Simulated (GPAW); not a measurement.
## How the plane-wave cutoff moves the magnetism of free-standing square W monolayer, spacing 2.603 A

Wanted: the cheapest choice of the plane-wave cutoff that holds the magnetic results of free-standing square W monolayer, spacing 2.603 A.

Main program and level: GPAW 26.7.0; RPBE; plane waves with GPAW's PAW setups, scalar-relativistic.

### 1. Set-up

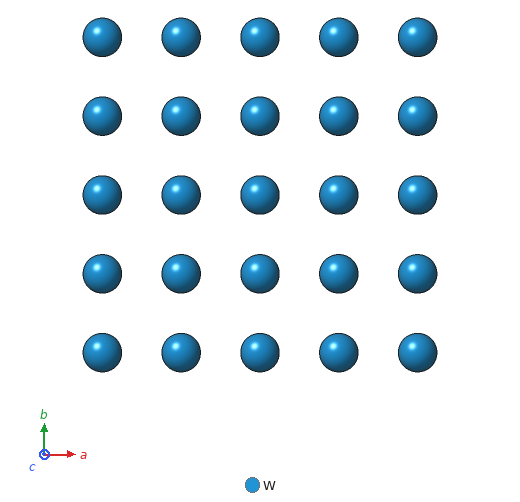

The cell as given, from above (tungsten blue). 4×4×1 cells are drawn. Some periodic images of atoms are drawn too.

The cell holds 1 atom: 1 W. Cell: a = 2.603 Å, b = 2.603 Å, c = 14.000 Å, α = 90.0°, β = 90.0°, γ = 90.0°. model lattice. Vacuum lies along c.

### 2. Rung 1 (250 eV), start ferro +

The ladder starts at a low cutoff and climbs, to see from where on the results stand still.

order1.py reads:

```python
import json
import numpy as np
from ase import Atoms
from ase.parallel import paropen, parprint
from gpaw import GPAW

atoms = Atoms(['W'],
    cell=[[2.603, 0.0, 0.0],
         [0.0, 2.603, 0.0],
         [0.0, 0.0, 14.0]],
    scaled_positions=[[0.0, 0.0, 0.5]],
    pbc=True,
    magmoms=[1.0])
atoms.calc = GPAW(mode={'name': 'pw', 'ecut': 250},
    xc='RPBE',
    kpts={'size': (10, 10, 1), 'gamma': True},
    occupations={'name': 'marzari-vanderbilt', 'width': 0.15},
    convergence={'density': 1e-05, 'energy': 1e-05},
    maxiter=200,
    symmetry={'tolerance': 1e-4},
    txt='order1.txt')
e = atoms.get_potential_energy(force_consistent=True)
res = {'free_energy': e, 'energy_sigma0': atoms.get_potential_energy(), 'fermi_energy': atoms.calc.get_fermi_level()}
res['moments'] = atoms.get_magnetic_moments().tolist()
res['total'] = atoms.get_magnetic_moment()
parprint('site moments (muB):', np.round(res['moments'], 3))
parprint(f"total moment: {res['total']:.3f} muB")
parprint(f'free energy: {e:.6f} eV')
atoms.calc.write('order1.gpw')
with paropen('results.json', 'w') as f:
    json.dump(res, f)
```

The run is started by

```
$ OMP_NUM_THREADS=1 python3 order1.py > order1.log
```

The program printed:

```text
site moments (muB): [-0.]
total moment: -0.000 muB
free energy: -7.641421 eV

--- order1.txt ---
Input parameters:
  mode=PW(ecut=250),
  convergence={'density': 1e-05, 'energy': 1e-05},
  kpts=MonkhorstPack(size=(10, 10, 1), gamma=True),
  maxiter=200,
  occupations=Occupations(name='marzari-vanderbilt', width=0.15),
  symmetry=Symmetry(tolerance=0.0001),
  xc=XC(name='RPBE')

Diagonalizing LCAO Hamiltonian
Converting LCAO to pw mode
   .-----.
  /|     |
 * |     |
 | |     |
 | |     |
 | |     |
 | |     |
 | |     |
 | |     |
 | |     |
 W |     |
 | |     |
 | |     |
 | |     |
 | |     |
 | |     |
 | |     |
 | .-----.
 |/     /
 *-----*

Atoms  # Å, Bohr magnetons
|   | symbol |        x |        y |        z |    initial magnetic moments |
|---|--------|----------|----------|----------|-----------------------------|
| 0 |      W | 0.000000 | 0.000000 | 7.000000 | ( 0.0000,  0.0000,  1.0000) |

Unit cell  # Å
| periodic |        x |        y |         z |   lengths |    angles |
|----------|----------|----------|-----------|-----------|-----------|
|      yes | 2.603000 | 0.000000 |  0.000000 |  2.603000 | 90.000000 |
|      yes | 0.000000 | 2.603000 |  0.000000 |  2.603000 | 90.000000 |
|      yes | 0.000000 | 0.000000 | 14.000000 | 14.000000 | 90.000000 |

Number of symmetries: 16

BZ-sampling:
  Number of BZ points: 100
  Number of IBZ points: 21

  Monkhorst-Pack size: [10, 10, 1]
  Monkhorst-Pack shift: [0.05, 0.05, 0.0]

Plane wave coefficients: 889
Cutoff: 250.0 eV

Spin-components: 2 (collinear spins)
Bands:           13
Projectors:      6
Spin-degeneracy: 1
Datatype:        complex128

Parallelization:
  kpt:    1
  domain: 1
  band:   1

Density:
  Valence electrons: 14.0
  Components: 2
  Grid points: [10 10 54]
  Charge: 0.0  # |e|

Potential:
  Grid points: [10 10 54]

[... setups left out ...]
Reference energy: -438784.907910  # eV

eigensolver:
  PPCG
  Converge bands: occupied
  niter=2

density mixing:
  MSR1-Mixer
  Pratt-step length: 0.05
  Maximum mixing coefficient: 0.75
  Old densities: 10
  SVD Regularization: 0.005
  Good broyden scale: 1.0
  Trust region scale: 1.0
  Backstep threshold: 4.0
  History deletion threshold: 6.0
  Fourier metric: weight=20.0, sigma=0.015

occupation numbers:
  Marzari-Vanderbilt:
    width: 0.1500  # eV

poisson solver:
  ecut: 2000.0  # eV

xc functional:
  name: RPBE with 2 nearest neighbor stencil

convergence criteria:
- Maximum integral of absolute [dens]ity change: 1e-05 electrons / valence electron
- Maximum [total energy] change in last 3 cyles: 1e-05 eV / valence electron
- Maximum integral of absolute [eigenst]ate change: 4e-08 eV^2 / valence electron
maximum number of iterations: 200

SCF iterations
|iter     |      energy | eigst |  dens |  magmom |
|---------|-------------|-------|-------|---------|
|iter:   1|       0s |   -7.884309 | -0.37 |       |  +1.0012|
|iter:   2|       0s |   -7.835595 | -1.93 | -0.89 |  +0.9629|
|iter:   3|       1s |   -7.639474 | -1.36 | -0.91 |  +0.3052|
|iter:   4|       1s |   -7.637111 | -2.87 | -1.74 |  +0.2919|
|iter:   5|       2s |   -7.639962 | -3.59 | -1.93 |  +0.2188|
|iter:   6|       2s |   -7.640549 | -4.37 | -2.34 |  +0.1806|
|iter:   7|       2s |   -7.640982 | -4.78 | -2.58 |  +0.1380|
|iter:   8|       3s |   -7.641222 | -4.77 | -2.66 |  +0.0909|
|iter:   9|       3s |   -7.641306 | -5.34 | -2.98 |  +0.0686|
|iter:  10|       4s |   -7.641392 | -5.11 | -3.13 |  +0.0307|
|iter:  11|       4s |   -7.641414c| -5.57 | -3.45 |  +0.0119|
|iter:  12|       4s |   -7.641420c| -5.74 | -3.72 |  -0.0044|
|iter:  13|       5s |   -7.641421c| -7.05 | -4.03 |  -0.0012|
|iter:  14|       5s |   -7.641421c| -7.49c| -4.34 |  +0.0006|
|iter:  15|       6s |   -7.641421c| -8.23c| -4.86 |  -0.0003|
|iter:  16|       6s |   -7.641421c| -8.47c| -5.50c|  -0.0000|

Converged in 16 steps
Energy contributions relative to reference atoms: (reference = -438784.907910)

Energy contributions:
  Kinetic:          -3.437616
  Coulomb:           1.482252
  Zero:              0.199599
  External:          0.000000
  Xc:               -5.879314
  Entropy:          -0.006342
  Spinorbit:         0.000000
  ----------------------------
  Free energy:      -7.641421
  Extrapolated:     -7.641421

dipole moment: (-9.674390, -9.674390, 0.000014)  # |e|*Ang

Total magnetic moment: (0.000000, 0.000000, -0.000013)

Local magnetic moments
|        x |        y |         z |
|----------|----------|-----------|
| 0.000000 | 0.000000 | -0.000005 |  # W    0

Fermi level: -1.610
Eigenvalues  # (at kpt = [0.000, 0.000, 0.000])
| band index |      eig [eV] | occ [0-1] |      eig [eV] | occ [0-1] |
|------------|---------------|-----------|---------------|-----------|
|          0 |       -75.316 |     1.000 |       -75.316 |     1.000 |
|          1 |       -40.001 |     1.000 |       -40.001 |     1.000 |
|          2 |       -39.002 |     1.000 |       -39.002 |     1.000 |
|          3 |       -39.002 |     1.000 |       -39.002 |     1.000 |
|          4 |        -7.811 |     1.000 |        -7.811 |     1.000 |
|          5 |        -5.134 |     1.000 |        -5.134 |     1.000 |
|          6 |        -3.076 |     1.000 |        -3.076 |     1.000 |
|          7 |        -1.093 |     0.000 |        -1.093 |     0.000 |
|          8 |         1.612 |     0.000 |         1.612 |     0.000 |
|          9 |         1.612 |     0.000 |         1.612 |     0.000 |
|         10 |         2.846 |     0.000 |         2.846 |     0.000 |
|         11 |         3.682 |     0.000 |         3.682 |     0.000 |
|         12 |         3.975 |     0.000 |         3.975 |     0.000 |

No gap
No difference between direct/indirect transitions
```

The job ended after 8.5 s (1 MPI rank of Intel Xeon 6975P-C (Granite Rapids), shared host; peak memory 0.14 GiB).

The spin moment in the augmentation sphere vanishes on all atoms.

Read from the output:

* final state: non-magnetic

After 16 cycles the seed has died away: no moment is left.

### 3. Rung 1 (250 eV), start antiferro q=(1/2,1/2,0) +-

The second start gives the energy difference between the two end states, the quantity that is followed up the ladder. Its q is in fractions of the reciprocal vectors of the first run's cell.

order2.py reads:

```python
import json
import numpy as np
from ase import Atoms
from ase.parallel import paropen, parprint
from gpaw import GPAW

atoms = Atoms(['W', 'W'],
    cell=[[5.206, 0.0, 0.0],
         [2.603, 2.603, 0.0],
         [0.0, 0.0, 14.0]],
    scaled_positions=[[0.0, 0.0, 0.5],
         [0.5, 0.0, 0.5]],
    pbc=True,
    magmoms=[1.0, -1.0])
atoms.calc = GPAW(mode={'name': 'pw', 'ecut': 250},
    xc='RPBE',
    kpts={'size': (5, 10, 1), 'gamma': True},
    occupations={'name': 'marzari-vanderbilt', 'width': 0.15},
    convergence={'density': 1e-05, 'energy': 1e-05},
    maxiter=200,
    symmetry={'tolerance': 1e-4},
    txt='order2.txt')
e = atoms.get_potential_energy(force_consistent=True)
res = {'free_energy': e, 'energy_sigma0': atoms.get_potential_energy(), 'fermi_energy': atoms.calc.get_fermi_level()}
res['moments'] = atoms.get_magnetic_moments().tolist()
res['total'] = atoms.get_magnetic_moment()
parprint('site moments (muB):', np.round(res['moments'], 3))
parprint(f"total moment: {res['total']:.3f} muB")
parprint(f'free energy: {e:.6f} eV')
atoms.calc.write('order2.gpw')
with paropen('results.json', 'w') as f:
    json.dump(res, f)
```

The run is started by

```
$ OMP_NUM_THREADS=1 python3 order2.py > order2.log
```

The program printed:

```text
UserWarning: Initial realspace grid (20,14,54) inconsistent with symmetries.
UserWarning: Using symmetrized grid: (20,20,54).

site moments (muB): [ 0.693 -0.693]
total moment: 0.000 muB
free energy: -15.326966 eV

--- order2.txt ---
Input parameters:
  mode=PW(ecut=250),
  convergence={'density': 1e-05, 'energy': 1e-05},
  kpts=MonkhorstPack(size=(5, 10, 1), gamma=True),
  maxiter=200,
  occupations=Occupations(name='marzari-vanderbilt', width=0.15),
  symmetry=Symmetry(tolerance=0.0001),
  xc=XC(name='RPBE')

Diagonalizing LCAO Hamiltonian
Converting LCAO to pw mode

       W     W

Atoms  # Å, Bohr magnetons
|   | symbol |        x |        y |        z |    initial magnetic moments |
|---|--------|----------|----------|----------|-----------------------------|
| 0 |      W | 0.000000 | 0.000000 | 7.000000 | ( 0.0000,  0.0000,  1.0000) |
| 1 |      W | 2.603000 | 0.000000 | 7.000000 | ( 0.0000,  0.0000, -1.0000) |

Number of symmetries: 8

BZ-sampling:
  Number of BZ points: 50
  Number of IBZ points: 18

  Monkhorst-Pack size: [5, 10, 1]
  Monkhorst-Pack shift: [0.0, 0.05, 0.0]

Plane wave coefficients: 1723
Cutoff: 250.0 eV

Spin-components: 2 (collinear spins)
Bands:           21
Projectors:      12
Spin-degeneracy: 1
Datatype:        complex128

Parallelization:
  kpt:    1
  domain: 1
  band:   1

Density:
  Valence electrons: 28.0
  Components: 2
  Grid points: [20 20 54]
  Charge: 0.0  # |e|

Potential:
  Grid points: [20 20 54]

[... setups left out ...]
Reference energy: -877569.815819  # eV

convergence criteria:
- Maximum integral of absolute [dens]ity change: 1e-05 electrons / valence electron
[...]
|iter:  18|      31s |  -15.326966c| -5.68 | -3.48 |  +0.0000|
|iter:  19|      33s |  -15.326966c| -6.77 | -4.55 |  +0.0000|
|iter:  20|      35s |  -15.326966c| -7.89c| -4.85 |  +0.0000|
|iter:  21|      36s |  -15.326966c| -7.98c| -5.29c|  +0.0000|

Converged in 21 steps
Energy contributions relative to reference atoms: (reference = -877569.815819)

Energy contributions:
  Kinetic:          -3.506278
  Coulomb:           0.363573
  Zero:              0.386244
  External:          0.000000
  Xc:              -12.555871
  Entropy:          -0.014635
  Spinorbit:         0.000000
  ----------------------------
  Free energy:     -15.326966
  Extrapolated:    -15.326966

dipole moment: (-38.700202, -19.350104, 0.000028)  # |e|*Ang

Total magnetic moment: (0.000000, 0.000000, 0.000003)

Local magnetic moments
|        x |        y |         z |
|----------|----------|-----------|
| 0.000000 | 0.000000 |  0.693166 |  # W    0
| 0.000000 | 0.000000 | -0.693165 |  # W    1

Fermi level: -1.716
Eigenvalues  # (at kpt = [0.000, 0.000, 0.000])
| band index |      eig [eV] | occ [0-1] |      eig [eV] | occ [0-1] |
|------------|---------------|-----------|---------------|-----------|
|          0 |       -75.404 |     1.000 |       -75.404 |     1.000 |
|        ... |               |           |               |           |
|          6 |       -39.029 |     1.000 |       -39.029 |     1.000 |
|          7 |       -39.029 |     1.000 |       -39.029 |     1.000 |
|          8 |        -7.922 |     1.000 |        -7.922 |     1.000 |
|          9 |        -6.205 |     1.000 |        -6.205 |     1.000 |
[...]
|         17 |         1.673 |     0.000 |         1.673 |     0.000 |
|         18 |         2.896 |     0.000 |         2.896 |     0.000 |
|         19 |         3.717 |     0.000 |         3.717 |     0.000 |
|         20 |         3.880 |     0.000 |         3.880 |     0.000 |

No gap
No difference between direct/indirect transitions
```

Run time: 40 s. Hardware: 1 MPI rank; peak memory 0.2 GiB.

Spin moment in the augmentation sphere by atom:

```tsv
atom	spin moment in the augmentation sphere (μB)
W1	0.693
W2	-0.693
```

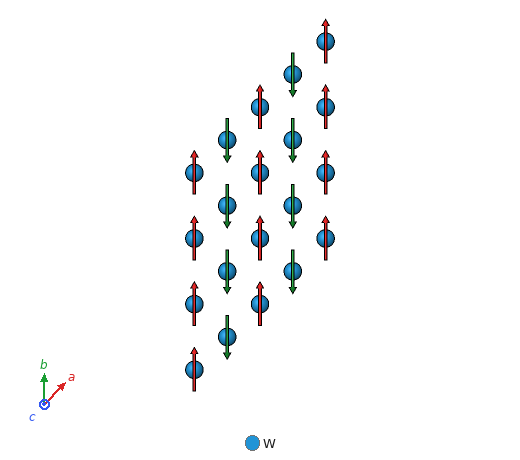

Spin moment in the augmentation sphere as arrows, the longest 0.693 μB. Up and down stand for the sign. Arrows give size and sign along the axis of quantisation, drawn up and down the page. The two directions have two colours. 2×3×1 cells are drawn. Some periodic images of atoms are drawn too.

Numbers from this step:

* magnetization: 0 μB
* final state: antiferromagnetic

This start lies -22.1 meV a seeded atom from the first; its largest moment is 0.693 μB.

### 4. Rung 2 (325 eV), start ferro +

order1.py is the script of step 2 with these lines changed:

```diff
@@ -13,3 +13,3 @@
     magmoms=[1.0])
-atoms.calc = GPAW(mode={'name': 'pw', 'ecut': 250},
+atoms.calc = GPAW(mode={'name': 'pw', 'ecut': 325},
     xc='RPBE',
```

The run is started by

```
$ OMP_NUM_THREADS=1 python3 order1.py > order1.log
```

The program printed:

```text
site moments (muB): [0.]
total moment: 0.000 muB
free energy: -7.770678 eV

--- order1.txt ---
Input parameters:
  mode=PW(ecut=325),
  convergence={'density': 1e-05, 'energy': 1e-05},
  kpts=MonkhorstPack(size=(10, 10, 1), gamma=True),
  maxiter=200,
  occupations=Occupations(name='marzari-vanderbilt', width=0.15),
  symmetry=Symmetry(tolerance=0.0001),
  xc=XC(name='RPBE')

Diagonalizing LCAO Hamiltonian
[...]
|          3 |       -38.995 |     1.000 |       -38.995 |     1.000 |
|          4 |        -7.796 |     1.000 |        -7.796 |     1.000 |
[...]
|          9 |         1.597 |     0.000 |         1.597 |     0.000 |
|         10 |         2.842 |     0.000 |         2.842 |     0.000 |
|         11 |         3.671 |     0.000 |         3.671 |     0.000 |
|         12 |         3.940 |     0.000 |         3.940 |     0.000 |

No gap
No difference between direct/indirect transitions


[key lines of the parts left out:]
Free energy:      -7.770678
Converged in 16 steps
dipole moment: (-9.678638, -9.678638, 0.000014)  # |e|*Ang
Fermi level: -1.609
```

Run time: 14 s. Hardware: 1 MPI rank; peak memory 0.15 GiB.

This step gave:

```
final state : non-magnetic
```

After 16 cycles the seed has died away: no moment is left.

### 5. Rung 2 (325 eV), start antiferro q=(1/2,1/2,0) +-

order2.py is the script of step 3 with these lines changed:

```diff
@@ -14,3 +14,3 @@
     magmoms=[1.0, -1.0])
-atoms.calc = GPAW(mode={'name': 'pw', 'ecut': 250},
+atoms.calc = GPAW(mode={'name': 'pw', 'ecut': 325},
     xc='RPBE',
```

The run is started by

```
$ OMP_NUM_THREADS=1 python3 order2.py > order2.log
```

The program printed:

```text
UserWarning: Initial realspace grid (24,16,60) inconsistent with symmetries.
UserWarning: Using symmetrized grid: (24,24,60).

site moments (muB): [ 0.718 -0.718]
total moment: 0.000 muB
free energy: -15.588486 eV

--- order2.txt ---
Input parameters:
  mode=PW(ecut=325),
  convergence={'density': 1e-05, 'energy': 1e-05},
  kpts=MonkhorstPack(size=(5, 10, 1), gamma=True),
  maxiter=200,
[...]
|          8 |        -7.908 |     1.000 |        -7.908 |     1.000 |
|          9 |        -6.199 |     1.000 |        -6.199 |     1.000 |
[...]
|         17 |         1.664 |     0.000 |         1.664 |     0.000 |
|         18 |         2.893 |     0.000 |         2.893 |     0.000 |
|         19 |         3.706 |     0.000 |         3.706 |     0.000 |
|         20 |         3.845 |     0.000 |         3.845 |     0.000 |

No gap
No difference between direct/indirect transitions


[key lines of the parts left out:]
Free energy:     -15.588486
Converged in 18 steps
dipole moment: (-38.716969, -19.358487, 0.000028)  # |e|*Ang
Fermi level: -1.718
```

It took 53 s on 1 MPI rank; peak memory 0.24 GiB.

Numbers from this step:

```
magnetization  : 0 μB
final state    : antiferromagnetic
largest moment : 0.7177 μB
```

This start lies -23.6 meV a seeded atom from the first, a change of -1.5 meV since rung 1; its largest moment is 0.718 μB.

### 6. Rung 3 (400 eV), start ferro +

order1.py is the script of step 4 with these lines changed:

```diff
@@ -13,3 +13,3 @@
     magmoms=[1.0])
-atoms.calc = GPAW(mode={'name': 'pw', 'ecut': 325},
+atoms.calc = GPAW(mode={'name': 'pw', 'ecut': 400},
     xc='RPBE',
```

The run is started by

```
$ OMP_NUM_THREADS=1 python3 order1.py > order1.log
```

The program printed:

```text
site moments (muB): [0.]
total moment: 0.000 muB
free energy: -7.814488 eV

--- order1.txt ---
Input parameters:
  mode=PW(ecut=400),
  convergence={'density': 1e-05, 'energy': 1e-05},
  kpts=MonkhorstPack(size=(10, 10, 1), gamma=True),
  maxiter=200,
  occupations=Occupations(name='marzari-vanderbilt', width=0.15),
  symmetry=Symmetry(tolerance=0.0001),
  xc=XC(name='RPBE')

Diagonalizing LCAO Hamiltonian
[...]
|          3 |       -38.984 |     1.000 |       -38.984 |     1.000 |
|          4 |        -7.793 |     1.000 |        -7.793 |     1.000 |
[...]
|          9 |         1.590 |     0.000 |         1.590 |     0.000 |
|         10 |         2.839 |     0.000 |         2.839 |     0.000 |
|         11 |         3.665 |     0.000 |         3.665 |     0.000 |
|         12 |         3.935 |     0.000 |         3.935 |     0.000 |

No gap
No difference between direct/indirect transitions


[key lines of the parts left out:]
Free energy:      -7.814488
Converged in 16 steps
dipole moment: (-9.679087, -9.679087, 0.000014)  # |e|*Ang
Fermi level: -1.609
```

It took 15 s on 1 MPI rank; peak memory 0.17 GiB.

Read from the output:

```
final state : non-magnetic
```

After 16 cycles the seed has died away: no moment is left.

### 7. Rung 3 (400 eV), start antiferro q=(1/2,1/2,0) +-

order2.py is the script of step 5 with these lines changed:

```diff
@@ -14,3 +14,3 @@
     magmoms=[1.0, -1.0])
-atoms.calc = GPAW(mode={'name': 'pw', 'ecut': 325},
+atoms.calc = GPAW(mode={'name': 'pw', 'ecut': 400},
     xc='RPBE',
```

The run is started by

```
$ OMP_NUM_THREADS=1 python3 order2.py > order2.log
```

The program printed:

```text
UserWarning: Initial realspace grid (25,18,70) inconsistent with symmetries.
UserWarning: Using symmetrized grid: (25,25,70).

site moments (muB): [ 0.725 -0.725]
total moment: -0.000 muB
free energy: -15.676806 eV

--- order2.txt ---
Input parameters:
  mode=PW(ecut=400),
  convergence={'density': 1e-05, 'energy': 1e-05},
  kpts=MonkhorstPack(size=(5, 10, 1), gamma=True),
  maxiter=200,
[...]
|          8 |        -7.905 |     1.000 |        -7.905 |     1.000 |
|          9 |        -6.196 |     1.000 |        -6.196 |     1.000 |
[...]
|         17 |         1.659 |     0.000 |         1.659 |     0.000 |
|         18 |         2.890 |     0.000 |         2.890 |     0.000 |
|         19 |         3.699 |     0.000 |         3.699 |     0.000 |
|         20 |         3.840 |     0.000 |         3.840 |     0.000 |

No gap
No difference between direct/indirect transitions


[key lines of the parts left out:]
Free energy:     -15.676806
Converged in 21 steps
dipole moment: (-38.718563, -19.359284, 0.000028)  # |e|*Ang
Fermi level: -1.719
```

Elapsed: 80 s, on 1 MPI rank; peak memory 0.28 GiB.

Read from the output:

```yaml
magnetization: 0 μB
final_state: antiferromagnetic
largest_moment: 0.7248 μB
```

This start lies -23.9 meV a seeded atom from the first, a change of -0.3 meV since rung 2; its largest moment is 0.725 μB.

(Continued in part 2 of 2.)

[Logs and program files are shortened in this print: banners, set-up blocks, solver, clock and traceback lines can be left out without a mark of their own.]

[Logs are printed without paths, hosts, clocks, repeated set-up lines and the standing remarks that a program may print on its own settings, such as how far it seeks lower states.]

[Hosts, paths, dates, database ids (printed as entryN), source tags and the programs' standing remarks are cut or masked in the printed files.]

[Where a cell is said to come from a database of computed structures, the database is the Materials Project.]
